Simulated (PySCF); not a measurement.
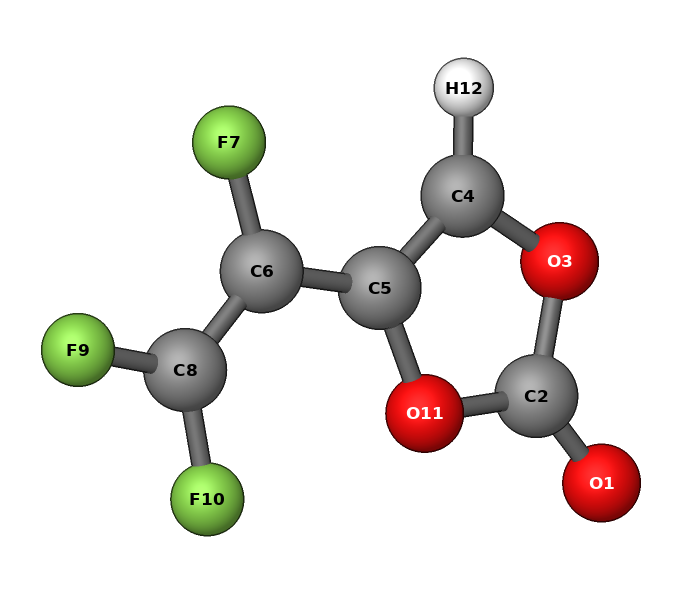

Computed geometry: GFN2-xTB optimisation. No frequency run is at hand to confirm it as a minimum. Method: GIAO PBE0/pcSseg-1 NMR shielding, non-relativistic, gas phase (PySCF 2.14.0). Principal shieldings σ11 ≤ σ22 ≤ σ33, span Ω = σ33 − σ11, skew κ = 3(σiso − σ22)/Ω.

Question. Which C atom has the most anisotropic shielding?

Answer. C2, with a span of 189 ppm.

Give the shielding tensors of the C atoms.

| atom | σ11 | σ22 | σ33 | σiso | Ω | κ |
| --- | --- | --- | --- | --- | --- | --- |
| C2 | −64.6 | 32.1 | 124.6 | 30.7 | 189.2 | −0.02 |
| C4 | −19.1 | 66.4 | 114.3 | 53.9 | 133.4 | −0.28 |
| C5 | −30.9 | 65.4 | 104.1 | 46.2 | 135.0 | −0.43 |
| C6 | 18.8 | 60.6 | 92.8 | 57.4 | 74.0 | −0.13 |
| C8 | −32.0 | 35.0 | 58.2 | 20.4 | 90.2 | −0.49 |

Shieldings and span in ppm.

A run of the PBE0/pcSseg-1 NMR shielding calculation behind this (12 atoms in its input) took 28 s on one thread of Arm Neoverse V1, with a peak memory of 0.83 GiB. The host was shared with other jobs, which can slow a run.
